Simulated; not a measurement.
# Series on twisted fluorographene monolayer on bilayer, by twist angle

How do forces, levels, charges and cost change with the twist angle, which sets the moiré cell and the mix of stacking registries?

Computed with an electronic-structure code: Kohn-Sham DFT, PBE+D3(BJ), PAW (set soft_2). Every run is a single point, with the atoms held where the recipe put them (cutoff of the plane-wave runs 420 eV, fixed occupations).

First member: fluorographene (a = 2.6 Å) under fluorographene (a = 2.6 Å), monolayer on bilayer, commensurate cell of 13 unit cells a layer, twist 27.80 deg; facing planes 2.85, 2.87 Å apart; 16 Å of vacuum; layers as built, displaced by a Gaussian of 0.01 Å.

Last member: fluorographene (a = 2.6 Å) under fluorographene (a = 2.6 Å), monolayer on bilayer, commensurate cell of 19 unit cells a layer, twist 46.83 deg; facing planes 2.85, 2.87 Å apart; 16 Å of vacuum; layers as built, displaced by a Gaussian of 0.01 Å.

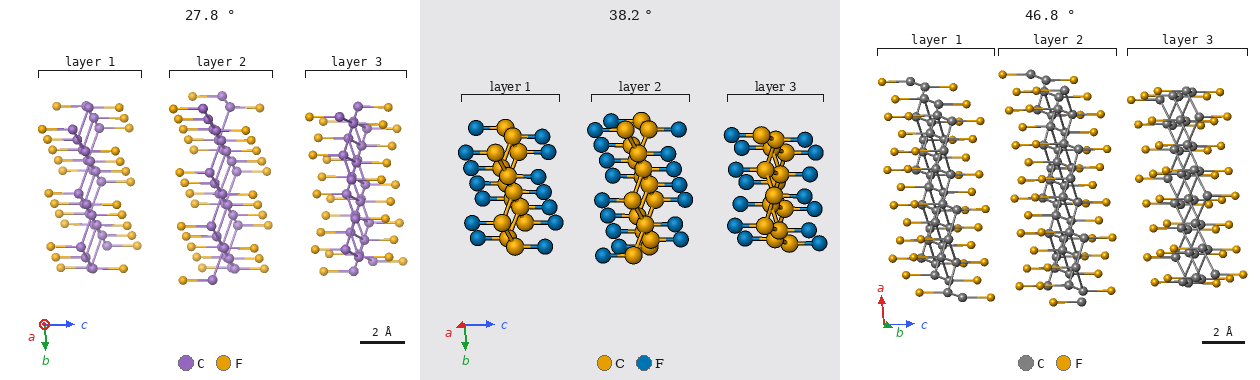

Three members of the series, labelled by twist angle. Some periodic images of atoms are drawn too.

The members:

```
twist angle (°)  reduced formula  atoms  valence electrons  k-mesh        basis
          27.80               CF    156                858   1×1×1  plane waves
          38.21               CF     84                462   2×2×1  plane waves
          46.83               CF    228               1254   1×1×1  plane waves
```

The input of the first member, without its atom lines; other members have their own cell and atoms, and may differ in mesh, basis and outputs:

```yaml
crystal:
  lattice:
    - [9.3744, 0.0, 0.0]
    - [-4.6872, 8.11847, 0.0]
    - [0.0, 0.0, 31.44]
  atoms:
    [... 156 lines ...]
kpoints:
  mp_grid: { grid: [1, 1, 1] }
hamiltonian:
  xc: pbe
  dispersion: d3bj
scf:
  occupations: { method: fixed }
output:
  forces: true
  populations: true
  dos:
    method: { smearing: { sigma: 0.08 } }
    de: 0.1
    projected:
      site_lists:
        C: [C]
        F: [F]
        layer_1: [0, 1, 2, 3, 4, 5, 6, 7, 8, 9, 10, 11, 12, 13, 14, 15, 16, 17, 18, 19, 20, 21, 22, 23, 24, 25, 26, 27, 28, 29, 30, 31, 32, 33, 34, 35, 36, 37, 38, 39, 40, 41, 42, 43, 44, 45, 46, 47, 48, 49, 50, 51]
        layer_2: [52, 53, 54, 55, 56, 57, 58, 59, 60, 61, 62, 63, 64, 65, 66, 67, 68, 69, 70, 71, 72, 73, 74, 75, 76, 77, 78, 79, 80, 81, 82, 83, 84, 85, 86, 87, 88, 89, 90, 91, 92, 93, 94, 95, 96, 97, 98, 99, 100, 101, 102, 103]
        layer_3: [104, 105, 106, 107, 108, 109, 110, 111, 112, 113, 114, 115, 116, 117, 118, 119, 120, 121, 122, 123, 124, 125, 126, 127, 128, 129, 130, 131, 132, 133, 134, 135, 136, 137, 138, 139, 140, 141, 142, 143, 144, 145, 146, 147, 148, 149, 150, 151, 152, 153, 154, 155]
  eigenvalues: true
  write_density: true
  write_potential: true
  volumetric_format: npy
```

**Question.** How do the results, the time and the memory go along the series?

Results; charges are mean Löwdin charges in e:

```csv
twist angle (°),r.m.s. force (eV/Å),gap (eV),q(C),q(F)
27.80,0.406,2.95,+0.29,-0.22
38.21,0.415,2.88,+0.29,-0.22
46.83,0.388,2.97,+0.29,-0.22
```

The gap is that between the highest filled and lowest empty Kohn-Sham level on the run's k-points; surface or edge levels can set it, and semilocal functionals tend to put gaps under measured ones. The projection misses up to 0.037 e an atom, so the charges add up to more than the cell's charge. Löwdin charges hang on the projection basis and can even invert the polarity of covalent bonds.

Bonds in each cell, which the recipe sets and DFT didn't move; cutoffs follow each cell's own g(r) within set bounds (mean length in Å, and neighbours of the second kind about the first):

```csv
twist angle (°),C-C length,C-C count,C-F length,C-F count
27.80,1.578,3.00,1.377,1.00
38.21,1.578,3.00,1.378,1.00
46.83,1.578,3.00,1.377,1.00
```

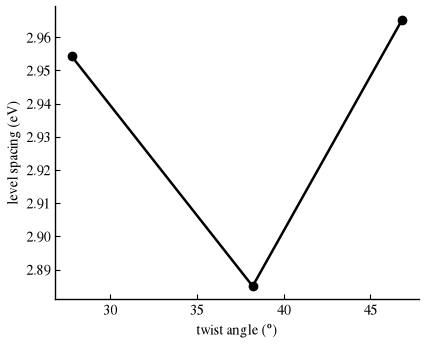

Results against twist angle.

Cost on 8 threads of AMD EPYC 9R45, shared host:

```csv
twist angle (°),atoms,basis,k-mesh,SCF cycles,time,host memory (GiB),Δ force from the first basis (meV/Å)
27.80,156,plane waves,1×1×1,9,13 s,3.6,-
27.80,156,support functions,1×1×1,16,66 s,6.6,4.1
38.21,84,plane waves,2×2×1,8,11 s,6.8,-
38.21,84,support functions,2×2×1,16,80 s,4.9,4.3
46.83,228,plane waves,1×1×1,9,32 s,6.4,-
46.83,228,support functions,1×1×1,16,1.9 min,9.7,4.1
```

The force difference holds the basis error of the plane-wave run too, whose cutoff is lower than the one behind the functions' grid. Times include the outputs that each run asked for, on hosts shared with other jobs.

What the series shows: The gap is lowest at 38.2° (2.88 eV) and highest at 46.8° (2.97 eV), with no steady trend; each angle folds other k-points onto its coarse mesh, so sampling can make such differences. Support functions take 7.4 times the wall time of plane waves at 84 atoms and 3.5 times at 228 (the times hold unlike extra outputs; shared hosts, so rough).

**Limits.** Beside vacuum, support functions can miss their usual error bounds without a warning. The random displacements of the recipe add to the forces of every member.

[Logs are printed without paths, hosts, clocks, repeated set-up lines and the standing remarks that a program may print on its own settings, such as how far it seeks lower states.]

[Hosts, paths, dates, database ids (printed as entryN), source tags and the programs' standing remarks are cut or masked in the printed files.]
